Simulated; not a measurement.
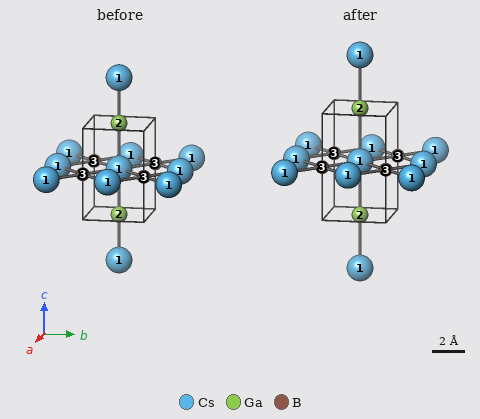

The structure of crystalline CsGaB (a generated structure, set up in P4/mmm) (coarse preliminary run) before (left) and after (right) a relaxation, at one scale.

The picture is a ball-and-stick view of the cell of the calculation, seen slightly off an axis.

Method: DFT PBE, scalar-relativistic, plane waves, PAW. Set-up: plane-wave cutoff 420 eV; k-point mesh 4 × 4 × 4; occupations gaussian; smearing width 0.1 eV; no spin polarisation; cell and atoms relaxed; force threshold 0.04 eV/Å; at most 70 steps.

**Summarise the run.**

The atoms keep their places relative to the cell (all moves are under 0.005 Å). The volume changes by +26.0 %, with a = b 3.974 → 4.128 Å (+3.9 %), c 5.968 → 6.970 Å (+16.8 %). Some distances before and after: Cs1–Ga2 2.984 → 3.485 Å, Cs1–B3 2.810 → 2.919 Å. The space group stays P4/mmm (No. 123). The energy falls by 0.272 eV per cell of the calculation in 4 accepted moves (6 points after the start). All forces vanish by symmetry, so only the cell relaxes. The pressure goes from 2.86 to 0.06 GPa. At 2 points the geometry stayed and the basis and grid were re-selected for the new cell (energy shift of 9.6 meV per cell of the calculation at most each time).

Limits of the set-up: the k-point mesh may be coarse for a cell with partly filled bands.

Timing: the PBE cell relaxation behind this (3 atoms in its input) took 16 s of wall time on one thread of Arm Neoverse V2, with a peak memory of 0.38 GiB. Command: `dft run input.yaml --threads 1 --pin off --max-ram 2048MiB --backend cpu --events-out ev --progress --plain --runs-dir out`. The host was shared with other jobs. The program was a development build.
